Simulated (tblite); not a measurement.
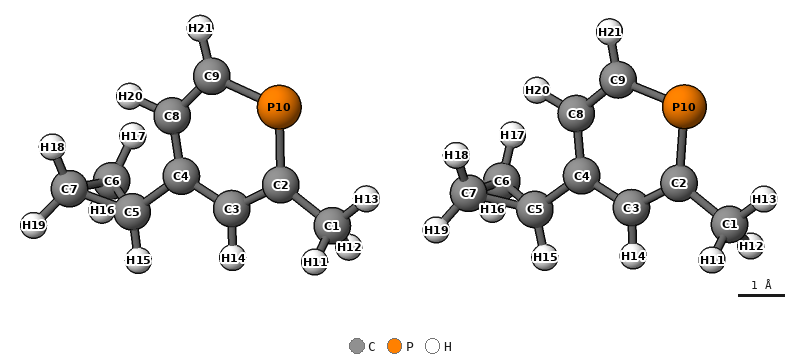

Two geometries of C9H11P, drawn at one scale. One is the start of a relaxation, the other its converged end. A ball-and-stick model, seen at a tilt.

Theory: GFN2-xTB geometry optimisation, gas phase in tblite. 

Which of the two is the end point?

The right one is the relaxed one. The energy falls by 17.3 kcal/mol in 92 geometry steps. H17 moves most after the best rigid fit: 0.47 Å. Largest moves by element: H 0.47 Å, C 0.23 Å, P 0.18 Å. Near-neighbour distances that change, for instance: C7–H19 1.133 → 1.079 Å, C4–C8 1.355 → 1.393 Å, C5–C6 1.542 → 1.508 Å, C6–H16 1.110 → 1.080 Å. Among the angles between lasting bonds that change: C4–C5–C6 111.0° → 121.4°, C8–C9–P10 116.2° → 126.1°, C2–P10–C9 109.6° → 99.9°. The run took 1.2 s on 1 thread of Arm Neoverse N1, on a shared host.
